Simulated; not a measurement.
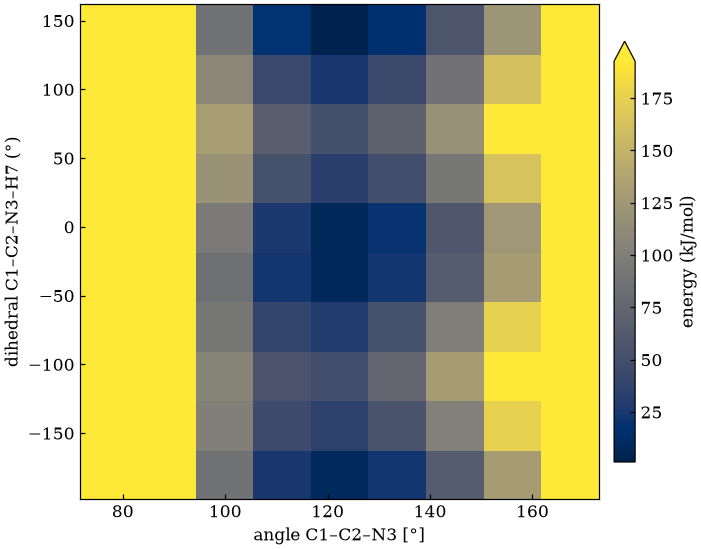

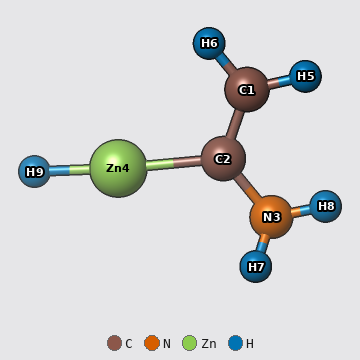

Energy landscape of C₂H₅NZn, SMILES C=[C](N)[ZnH]. The first coordinate is: angle C1–C2–N3; the second: dihedral C1–C2–N3–H7. Nothing is relaxed (all other coordinates rigid). The grid has 9 × 10 points. All energies are given in kJ/mol relative to the relaxed molecule at the same level. Energies and slopes of some neighbouring points disagree (a jump in structure or state, or too coarse a mesh). Level of theory: RKS PBE-D4/def2-TZVP.

Drawn: one coloured cell a grid point, one colour for all values above the top of the scale. The second picture is the structure at the lowest point.

### Describe this landscape.

The lowest grid point is at angle C1–C2–N3 = 122.3°, dihedral C1–C2–N3–H7 = 144°, 1.1 kJ/mol from the relaxed molecule at the same level. Some other grid points that lie below all their computed neighbours, which need not make them true minima: angle C1–C2–N3 = 122.3°, dihedral C1–C2–N3–H7 = 0° (6 kJ/mol higher). The highest grid point, angle C1–C2–N3 = 77.3°, dihedral C1–C2–N3–H7 = 0°, lies 619 kJ/mol above the lowest.

Each point was launched as `dft run input.yaml --threads 1 --pin off --max-ram 2560MiB --backend cpu --events-out ev --progress --plain --runs-dir out`. The whole map (90 points run) took 9.3 min on 1 thread of Arm Neoverse V2, on a shared host.
